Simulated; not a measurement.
## The arsenene monolayer under a gate

How does the arsenene monolayer take up charge from its gate?

Program: an electronic-structure code. Level of theory: plane-wave DFT, PBE-D3(BJ), built-in PAW. Results are calculated unless marked as measured.

### Step 1. Set-up

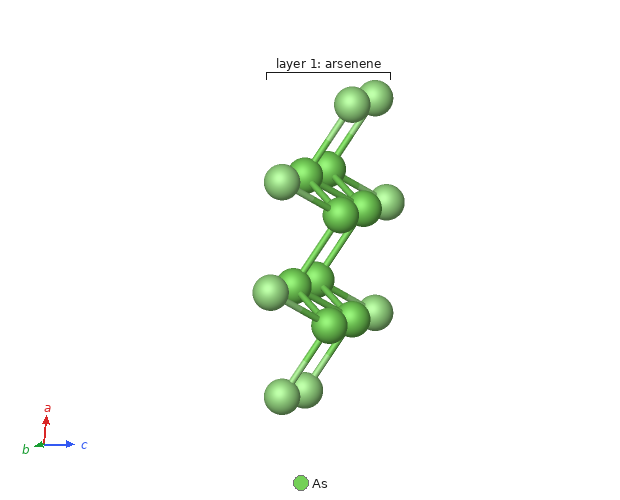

The starting structure, seen from the side, with the c axis across the page (arsenic green). 2×2×1 cells are drawn. Some periodic images of atoms are drawn too.

The cell holds 2 atoms: 2 As. Its edges and angles: a = 3.610 Å, b = 3.610 Å, c = 33.800 Å, α = 90.0°, β = 90.0°, γ = 120.0°. Vacuum lies along c.

### Step 2. Relaxation

The starting cell is a guess, so the in-plane lattice and the atoms are relaxed first, with the slab cut off from its images along the normal.

input.yaml

```yaml
crystal:
  lattice:
    - [3.61, 0.0, 0.0]
    - [-1.805, 3.1263517077, 0.0]
    - [0.0, 0.0, 33.799999999]
  atoms:
    - { symbol: As, position: [0.6666666667, 0.3333333333, 0.4792899408] }
    - { symbol: As, position: [0.3333333333, 0.6666666667, 0.5207100592] }
  periodic: [true, true, false]
kpoints:
  mp_grid: { grid: [12, 12, 1] }
hamiltonian:
  xc: pbe
  dispersion: d3bj
scf:
  occupations: { method: fermi_dirac, width: 0.05 }
  convergence: { dr2_threshold: 1.0e-09 }
relax:
  f_tol: 0.004
  max_steps: 90
  cell: {}
output:
  write_potential: true
  write_density: true
  volumetric_format: npy
```

Started as:

```sh
$ dft run input.yaml --threads 4 --pin off --max-ram 16384MiB --backend cpu --events-out ev --progress --plain --runs-dir out
```

Numbers of over 12 decimals in the logs are rounded to 6 here.

The log of the run:

```text
Warning: relax.cell: scf.convergence.dr2_threshold = 1e-9 eV is looser than the 1.53893505643e-10 eV advised for a relaxation that steers and ends on the stress (1e-10 eV for each atom of the cell: 2, times the square of relax.cell.stress_2d_tol = 0.05 N/m over 11.4 Å (the atoms' height at the walk's start and 5 Å past either face), 4.386e-2 GPa, over a crystal's default 0.05). What an SCF threshold leaves in a stress goes as its square root, and in the free energy as the threshold itself, and one threshold admits the most on a small cell: [figures from the program's tests cut] Set scf.convergence.dr2_threshold to 1.53893505643e-10 eV or tighter. [rest of the remark cut]
Engine: dft, aarch64-unknown-linux-gnu
Pseudopotentials: kind: paw
Pseudopotential: As, paw, valence charge 15, recommended cutoff 420 eV (normal), As.paw
Functional definition: PBE
  parameter kappa = 0.804
  parameter beta = 0.066725
  exchange = pbe_x(kappa = kappa, mu = beta*pi^2/3)
  correlation = pbe_c(beta = beta)
Crystal: 2 atoms, lattice volume = 381.471 Å³
Basis set: ecut = 420 eV, 7373 PW (Γ), exchange–correlation on 50×50×480 points (8 copies of the dense FFT grid, shifted against one another)
Bands: 19, of which v1, the nominal top of the filled ones, is band 15 counted from 1 (14 counted from 0)
Symmetry: 12 space group operations
Space group: P-3m1 (ITA 164), of the structure as read, at distance tolerance 7.3e-5 Å
k-points: 19 of 144
Non-local potential: As, projectors of the file, l = 0: 2, l = 1: 2, l = 2: 3, l = 3: 1
PAW form: soft (Blöchl's): semilocal exchange-correlation on the pseudo side does not see the compensation charge
PAW one-centre angular grid: As, 590 points (default); XC on 64 Gauss nodes
Initial density: superposition of atomic densities (neutral atoms: chi_scale 0, normalization atom), corrected by the library's trained network
Initial wavefunctions: pseudopotential atomic-orbital guess
Functional: x = pbe(κ = 0.804, μ = 0.219515), c = pbe(β = 0.066725)
SCF iter   1: F=—  HF=-9712.682693 eV  |F-HF|=—  |Δ(HF+E_count)|=         —  Δρ=5.97e-4  dr2=1.70e-3  ethr=1.77e-3  ⟨swp⟩=10.2  Hψ=2347  notcnv=0
preconditioner: auto → Resta (q_TF=auto, 1.786 Å⁻¹)  ε∞=1.4  [insulator: Δε(μ)=1.598 eV  Ē_g=9.371 eV  σ=0.050 eV  W_gap=1.00  n_scr=18 (ndim 8)  ℏωp=6.0 eV  f_vac=0.835  D(μ)=0.00/eV (n_scr^D=0)  ε∞_Penn≈1.4  vacuum switching on, ρ_ref=6.4e-3 e/Å³]
SCF iter   2: F=—  HF=-9712.682251 eV  |F-HF|=—  |Δ(HF+E_count)|=   4.42e-4  Δρ=3.15e-4  dr2=4.25e-4  ethr=5.66e-6  ⟨swp⟩=3.3  Hψ=968  notcnv=0
SCF iter   3: F=—  HF=-9712.682546 eV  |F-HF|=—  |Δ(HF+E_count)|=   2.95e-4  Δρ=8.88e-5  dr2=2.72e-5  ethr=1.42e-6  ⟨swp⟩=2.8  Hψ=760  notcnv=0
SCF iter   4: F=—  HF=-9712.682500 eV  |F-HF|=—  |Δ(HF+E_count)|=   4.64e-5  Δρ=3.67e-5  dr2=3.76e-6  ethr=9.08e-8  ⟨swp⟩=3.0  Hψ=746  notcnv=0
SCF iter   5: F=—  HF=-9712.682518 eV  |F-HF|=—  |Δ(HF+E_count)|=   1.80e-5  Δρ=7.38e-6  dr2=3.77e-7  ethr=1.25e-8  ⟨swp⟩=3.0  Hψ=749  notcnv=0
SCF iter   6: F=—  HF=-9712.682527 eV  |F-HF|=—  |Δ(HF+E_count)|=   9.56e-6  Δρ=2.60e-6  dr2=2.49e-8  ethr=1.26e-9  ⟨swp⟩=3.2  Hψ=554  notcnv=0
SCF iter   7: F=—  HF=-9712.682527 eV  |F-HF|=—  |Δ(HF+E_count)|=   1.73e-8  Δρ=7.75e-7  dr2=3.15e-9  ethr=8.30e-11  ⟨swp⟩=3.0  Hψ=730  notcnv=0
SCF iter   8: F=-9712.682527 eV  HF=-9712.682527 eV  |F-HF|=1.44e-10  |Δ(HF+E_count)|=   1.88e-9  Δρ=7.70e-8  dr2=2.55e-11  ethr=3.33e-12  ⟨swp⟩=10.8  Hψ=2410  notcnv=0
SCF 1 converged in 8 iterations: F = -9712.682527 eV  dr2 = 2.55e-11
  greatest PAW one-centre occupation: 0.999 electrons in one spin orbital (limit 2), on the As atom at site 1 (counted from 0), in its partial waves of l = 2
relax step   1: F+E_penalty+E_count = -9712.68252736 eV  Δ(F+E_penalty+E_count) = +0.000e0 eV  max|allowed force component| = 1.564e-1 eV/Å  Δτ_max = 0.0000 Å  P = -0.783 N/m  Ω = 381.471 Å³  fix = [c, alpha, beta]  reactions: c +0.000 N/m  (8 SCF iters, accepted)
Crystal: 2 atoms, lattice volume = 376.907 Å³
Basis set: ecut = 420 eV, 7247 PW (Γ), exchange–correlation on 50×50×480 points (8 copies of the dense FFT grid, shifted against one another)
Initial density: handed on by an earlier stage of this run
Initial wavefunctions: those handed on with the density
iter 1 solved again at ethr=1.14e-6 eV; its pass at ethr=3.10e-3 eV (dr2=3.42e-4 eV) is discarded
SCF iter   1: F=—  HF=-9712.687676 eV  |F-HF|=—  |Δ(HF+E_count)|=         —  Δρ=2.50e-4  dr2=2.37e-4  ethr=1.14e-6  ⟨swp⟩=3.2  Hψ=2336  notcnv=0
preconditioner: auto → Resta (q_TF=auto, 1.789 Å⁻¹)  ε∞=1.4  [insulator: Δε(μ)=1.614 eV  Ē_g=9.488 eV  σ=0.050 eV  W_gap=1.00  n_scr=18 (ndim 8)  ℏωp=6.0 eV  f_vac=0.832  D(μ)=0.00/eV (n_scr^D=0)  ε∞_Penn≈1.4  vacuum switching on, ρ_ref=6.5e-3 e/Å³]
SCF iter   2: F=—  HF=-9712.687643 eV  |F-HF|=—  |Δ(HF+E_count)|=   3.31e-5  Δρ=1.16e-4  dr2=4.34e-5  ethr=7.91e-7  ⟨swp⟩=2.9  Hψ=700  notcnv=0
SCF iter   3: F=—  HF=-9712.687659 eV  |F-HF|=—  |Δ(HF+E_count)|=   1.66e-5  Δρ=2.10e-5  dr2=1.42e-6  ethr=1.45e-7  ⟨swp⟩=3.0  Hψ=710  notcnv=0
SCF iter   4: F=—  HF=-9712.687668 eV  |F-HF|=—  |Δ(HF+E_count)|=   8.77e-6  Δρ=6.37e-6  dr2=9.27e-8  ethr=4.73e-9  ⟨swp⟩=3.0  Hψ=714  notcnv=0
SCF iter   5: F=—  HF=-9712.687668 eV  |F-HF|=—  |Δ(HF+E_count)|=   1.05e-7  Δρ=1.23e-6  dr2=5.90e-9  ethr=3.09e-10  ⟨swp⟩=3.0  Hψ=514  notcnv=0
SCF iter   6: F=-9712.687668 eV  HF=-9712.687668 eV  |F-HF|=4.60e-10  |Δ(HF+E_count)|=   4.30e-9  Δρ=2.59e-7  dr2=1.25e-10  ethr=3.33e-12  ⟨swp⟩=11.0  Hψ=2440  notcnv=0
SCF 2 converged in 6 iterations: F = -9712.687668 eV  dr2 = 1.25e-10
relax step   2: F+E_penalty+E_count = -9712.68766800 eV  Δ(F+E_penalty+E_count) = -5.141e-3 eV  max|allowed force component| = 5.178e-2 eV/Å  Δτ_max = 0.0053 Å  P = -0.277 N/m  Ω = 376.907 Å³  energy of the carried Pulay correction = +7.294e-5 eV  fix = [c, alpha, beta]  reactions: c -0.000 N/m  (6 SCF iters, accepted)
Crystal: 2 atoms, lattice volume = 371.348 Å³
Basis set: ecut = 420 eV, 7163 PW (Γ), exchange–correlation on 50×50×480 points (8 copies of the dense FFT grid, shifted against one another)
iter 1 solved again at ethr=2.49e-6 eV; its pass at ethr=3.10e-3 eV (dr2=7.48e-4 eV) is discarded
SCF iter   1: F=—  HF=-9712.688739 eV  |F-HF|=—  |Δ(HF+E_count)|=         —  Δρ=3.22e-4  dr2=8.12e-4  ethr=2.49e-6  ⟨swp⟩=2.8  Hψ=2355  notcnv=0
preconditioner: auto → Resta (q_TF=auto, 1.794 Å⁻¹)  ε∞=1.4  [insulator: Δε(μ)=1.504 eV  Ē_g=9.520 eV  σ=0.050 eV  W_gap=1.00  n_scr=18 (ndim 8)  ℏωp=6.1 eV  f_vac=0.831  D(μ)=0.00/eV (n_scr^D=0)  ε∞_Penn≈1.4  vacuum switching on, ρ_ref=6.6e-3 e/Å³]
SCF iter   2: F=—  HF=-9712.688459 eV  |F-HF|=—  |Δ(HF+E_count)|=   2.80e-4  Δρ=1.32e-4  dr2=3.65e-5  ethr=2.49e-6  ⟨swp⟩=2.4  Hψ=463  notcnv=0
SCF iter   3: F=—  HF=-9712.688470 eV  |F-HF|=—  |Δ(HF+E_count)|=   1.18e-5  Δρ=5.26e-5  dr2=4.39e-6  ethr=1.22e-7  ⟨swp⟩=3.3  Hψ=733  notcnv=0
SCF iter   4: F=—  HF=-9712.688469 eV  |F-HF|=—  |Δ(HF+E_count)|=   1.10e-6  Δρ=5.49e-6  dr2=1.01e-7  ethr=1.46e-8  ⟨swp⟩=2.9  Hψ=710  notcnv=0
SCF iter   5: F=—  HF=-9712.688480 eV  |F-HF|=—  |Δ(HF+E_count)|=   1.08e-5  Δρ=1.51e-6  dr2=7.65e-9  ethr=3.37e-10  ⟨swp⟩=3.0  Hψ=762  notcnv=0
SCF iter   6: F=-9712.688480 eV  HF=-9712.688480 eV  |F-HF|=2.31e-10  |Δ(HF+E_count)|=   4.46e-9  Δρ=2.59e-7  dr2=4.26e-10  ethr=3.33e-12  ⟨swp⟩=11.1  Hψ=2455  notcnv=0
SCF 3 converged in 6 iterations: F = -9712.688480 eV  dr2 = 4.26e-10
relax step   3: F+E_penalty+E_count = -9712.68848001 eV  Δ(F+E_penalty+E_count) = -8.120e-4 eV  max|allowed force component| = 7.125e-2 eV/Å  Δτ_max = 0.0084 Å  P = +0.111 N/m  Ω = 371.348 Å³  energy of the carried Pulay correction = +1.630e-4 eV  fix = [c, alpha, beta]  reactions: c +0.000 N/m  (6 SCF iters, accepted)
[...]
relax step   4: F+E_penalty+E_count = -9712.68891740 eV  Δ(F+E_penalty+E_count) = -4.374e-4 eV  max|allowed force component| = 1.756e-3 eV/Å  Δτ_max = 0.0040 Å  P = -0.000 N/m  Ω = 373.203 Å³  energy of the carried Pulay correction = +1.328e-4 eV  fix = [c, alpha, beta]  reactions: c -0.000 N/m  (6 SCF iters, accepted)
Basis set: ecut = 420 eV, 7199 PW (Γ), exchange–correlation on 48×48×480 points (8 copies of the dense FFT grid, shifted against one another)
Initial wavefunctions: pseudopotential atomic-orbital guess (no wavefunctions were taken with the density)
iter 1 solved again at ethr=2.03e-7 eV; its pass at ethr=3.10e-3 eV (dr2=6.08e-5 eV) is discarded
SCF iter   1: F=—  HF=-9712.688807 eV  |F-HF|=—  |Δ(HF+E_count)|=         —  Δρ=5.09e-6  dr2=2.95e-8  ethr=2.03e-7  ⟨swp⟩=5.6  Hψ=3795  notcnv=0
eigensolver tolerance schedule: the retry pair's looser diagonalisation over-reported the residual by 2061.60 of it (diagonalisation noise at 0.16 of the residual, at the tolerance the schedule requests for it); recorded, not acted on — ethr = c·dr2/N_el stays at c = 1.0e-1
preconditioner: auto → Resta (q_TF=auto, 1.792 Å⁻¹)  ε∞=1.4  [insulator: Δε(μ)=1.546 eV  Ē_g=9.509 eV  σ=0.050 eV  W_gap=1.00  n_scr=18 (ndim 8)  ℏωp=6.1 eV  f_vac=0.832  D(μ)=0.00/eV (n_scr^D=0)  ε∞_Penn≈1.4  vacuum switching on, ρ_ref=6.6e-3 e/Å³]
SCF iter   2: F=—  HF=-9712.688790 eV  |F-HF|=—  |Δ(HF+E_count)|=   1.79e-5  Δρ=3.03e-6  dr2=1.31e-8  ethr=9.83e-11  ⟨swp⟩=4.2  Hψ=978  notcnv=0
SCF iter   3: F=—  HF=-9712.688790 eV  |F-HF|=—  |Δ(HF+E_count)|=   7.07e-9  Δρ=1.04e-6  dr2=1.18e-9  ethr=4.38e-11  ⟨swp⟩=2.0  Hψ=455  notcnv=0
SCF iter   4: F=-9712.688790 eV  HF=-9712.688790 eV  |F-HF|=3.82e-11  |Δ(HF+E_count)|=   1.08e-9  Δρ=1.11e-7  dr2=1.90e-11  ethr=3.33e-12  ⟨swp⟩=14.7  Hψ=2709  notcnv=0
SCF 5 converged in 4 iterations: F = -9712.688790 eV  dr2 = 1.90e-11
relax step   5: F+E_penalty+E_count = -9712.68878959 eV  Δ(F+E_penalty+E_count) = +1.278e-4 eV  max|allowed force component| = 1.772e-3 eV/Å  Δτ_max = 0.0000 Å  P = -0.001 N/m  Ω = 373.203 Å³  fix = [c, alpha, beta]  reactions: c -0.000 N/m  stress off target by 8.78e-4 N/m on what of the cell is left free  SCF on the basis re-selected at this cell (its energy is not comparable with the rows above)  (4 SCF iters)
basis re-selected at this cell: Δ(F+E_penalty+E_count) = +1.278e-4 eV, ΔP = -0.001 N/m vs the last step (what re-selecting the basis moved, of the pressure what is left beyond the Pulay correction that the steps carried, after the strain that the cell walked since its last selection, with what the two solves' SCF thresholds leave and, on support functions, any second-order correction that the steps lacked; it is no measure of the basis error at this ecutwfc). The dense FFT grid was sized anew with the basis: this SCF ran on 24×24×240 points, the steps before it on 25×25×240, so part of this shift can come from that change (see relax.cell in the input reference). [rest of the remark cut]
SCF converged after 4 iterations
Free energy (F): -9712.688790 eV
Harris-Foulkes:  -9712.688790 eV  (|F-HF|=3.82e-11)
Internal energy: -9712.688790 eV  (E = F + TS)
E sigma→0 (E₀):  -9712.688790 eV
Entropy (-TS):   -0.000000 eV (-0.000 meV/atom)
Fermi energy:    -4.514720 eV
--- Per-component energies (eV) ---
  E_band       = -914.139537
  E_kinetic    = 204.361791
  E_local      = -58643.079323  (includes V_loc(G=0)·N_el)
  E_nonlocal   = -1341.444311
  E_hartree    = 29278.718439
  E_xc         = -157.818977
  E_vxc        = -157.443381  (∫ρ·V_xc dr)
  E_paw        = -3669.156186  (= ΣΔE_a)
  E_vpaw       = 466.028815  (= ΣTr[D̂ρ^β])
  E_aug_tail   = 0.000014  (compensation charges beyond the density's cutoff)
  E_ewald      = 24616.153409
  E_disp       = -0.423645  (pairwise vdW)
  E_smearing   = -0.000000  (= −TS)
  E_closure    = -0.000000  (closes the sum)
  Σ components = -9712.688790   (vs F -9712.688790, Δ=0.00e0)
--- Forces (eV/Å), atoms counted from 1 ---
  atom   1  As     0.00000000     0.00000000    -0.00177244
  atom   2  As    -0.00000000    -0.00000000     0.00177244
  max |Σ_I F_I| component: 6.51e-19 eV/Å
--- 2D stress c σ (N/m, compression-positive) ---
       -0.000878      -0.000000       0.000000
       -0.000000      -0.000878       0.000000
        0.000000       0.000000      -0.000000
  P = ½ c Tr σ = -0.0009 N/m
--- Band table (eV; the first three rows and the last of 19) ---
  k-point 0: bands = [... 11 lower, -12.5774, -5.9791, -5.2595, -5.2595, -3.2098, -1.7497, -1.7497, -0.5227]
  k-point 1: bands = [... 11 lower, -12.5581, -6.1718, -5.9307, -5.4740, -2.6147, -1.8495, -1.5343, -0.3813]
  k-point 2: bands = [... 11 lower, -12.5468, -7.5402, -5.9475, -5.8226, -3.0112, -1.1410, -1.1174, -0.0343]
  k-point 18: bands = [... 11 lower, -15.2955, -9.7746, -7.3712, -7.3712, -3.3913, -0.7383, -0.7383, 2.7801]
  the weakly bound empty levels are not read free of the cell's end (no_gap_told)
--- Relaxed structure (4 steps of the walk, 4 accepted, 1 SCFs on fresh bases) ---
  F+E_penalty+E_count = -9712.68878959 eV   max|allowed force component| = 1.772e-3 eV/Å   (the final SCF, on the basis selected at the relaxed cell)
  cell:  # Å, volume = 373.2033 Å³
    - [3.570665, 0.0, 0]
    - [-1.785332, 3.092286, 0]
    - [0, 0, 33.799999999]
  atoms:
    - { symbol: As, position: [0.666667, 0.333333, 0.479319] }
    - { symbol: As, position: [0.333333, 0.666667, 0.520681] }
```

Run time: 9.7 s. Hardware: 4 threads of Arm Neoverse V1, shared host; peak memory 0.67 GiB; 35 s of CPU time.

Relaxation path:

```
step  energy less that of the first step (eV)  largest force component (eV/Å)  volume (Å³)
   1                                   0.0000                          0.1564       381.47
   2                                  -0.0051                          0.0518       376.91
   3                                  -0.0060                          0.0713       371.35
   4                                  -0.0064                          0.0018       373.20
  5*                                  -0.0063                          0.0018       373.20
```

Relaxation steps marked * repeat the geometry before them on a plane-wave basis chosen anew for their cell, so energy and pressure can jump there.

Forces are held to the 12 operations that the run works with; a distortion that breaks them can't arise in this run.

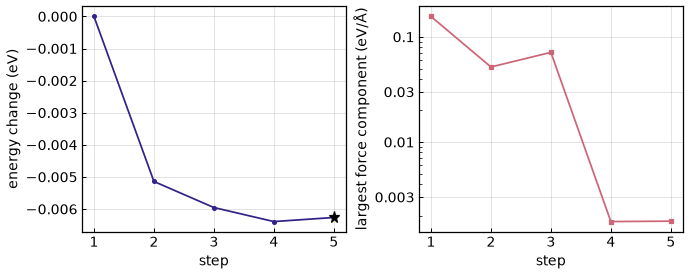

Energy and largest force along the relaxation. Stars mark steps on a basis chosen anew.

```
cell as run  before  after  change
      a (Å)   3.610  3.571  -1.1 %
      b (Å)   3.610  3.571  -1.1 %
```

The relaxed structure:

```xyz
2
Lattice="3.5707 0.0000 0.0000 -1.7853 3.0923 0.0000 0.0000 0.0000 33.8000" Properties=species:S:1:pos:R:3
As    1.7853    1.0308   16.2010
As    0.0000    2.0615   17.5990
```

The lattice constant a goes from 3.610 to 3.571 Å.

(Part 1 of 4 ends here.)

[Logs are printed without paths, hosts, clocks, repeated set-up lines and the standing remarks that a program may print on its own settings, such as how far it seeks lower states.]

[Hosts, paths, dates, database ids (printed as entryN), source tags and the programs' standing remarks are cut or masked in the printed files.]

[Maps of the electrostatic potential energy from the program leave out the sawtooth potential of an applied field or a dipole correction, so their vacuum need not be flat; planar profiles and work functions include it.]
